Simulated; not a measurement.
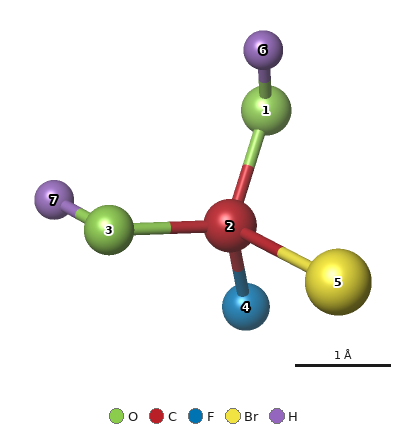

The structure as given in the input (ball-and-stick view, seen at a tilt; atoms are numbered from 1 in the order of the input). Bond lengths as drawn: Br–C 1.97 Å, C–F 1.34 Å, C–O 1.36 Å and H–O 0.96 to 0.97 Å.

**Molecular dynamics, with input and output: CH2BrFO2**

The run: molecular dynamics of CH2BrFO2, SMILES OC(O)(F)Br. Method and program: RKS PBE, rpa/6-31G*.

The geometry comes from this level: PBE0-D4/def2-TZVP.

Input file
```yaml
crystal:
  periodic: [false, false, false]
  atoms:
    - {symbol: O, position_ang: [-0.977915, 0.015361, 0.711755]}
    - {symbol: C, position_ang: [-0.071294, -0.106362, -0.293062]}
    - {symbol: O, position_ang: [1.224352, -0.136507, 0.117434]}
    - {symbol: F, position_ang: [-0.398849, -1.236315, -0.938028]}
    - {symbol: Br, position_ang: [-0.188694, 1.384112, -1.570686]}
    - {symbol: H, position_ang: [-0.825851, 0.857055, 1.155293]}
    - {symbol: H, position_ang: [1.299453, -0.845344, 0.771593]}
basis:
  gaussian: {orbitals: "6-31G*"}
hamiltonian: {xc: {name: PBE}}
correlation: {method: rpa}
md: {timestep: 1 fs, n_steps: 50, ensemble: nvt_nose_hoover, temperature: 1500, initial_velocities: maxwell_boltzmann, seed: 85}
```

Launched with:
```bash
dft run in.yaml --threads 4 --pin off --events-out ev --progress --plain --max-ram 10444MiB
```

Log
```
Error: forces are implemented only for Hartree–Fock and Kohn–Sham states of molecules, for MP2, coupled cluster and FCI on these and for active spaces without a correction or with SC-NEVPT2: ask for no forces
```

Outcome

| quantity | value |
| --- | --- |
| outcome | refused by the program |
| hardware | 4 threads of Intel Xeon, 15 GiB of memory available, shared host |

The program refused the input: “forces are implemented only for Hartree–Fock and Kohn–Sham states of molecules, for MP2, coupled cluster and FCI on these and for active spaces without a correction or with SC-NEVPT2: ask for no forces”

Run time: the run behind this (7 atoms in its input) lasted 0.05 s of wall time on 4 threads of Intel Xeon 6975P-C. The machine was shared, and the program was a development build.
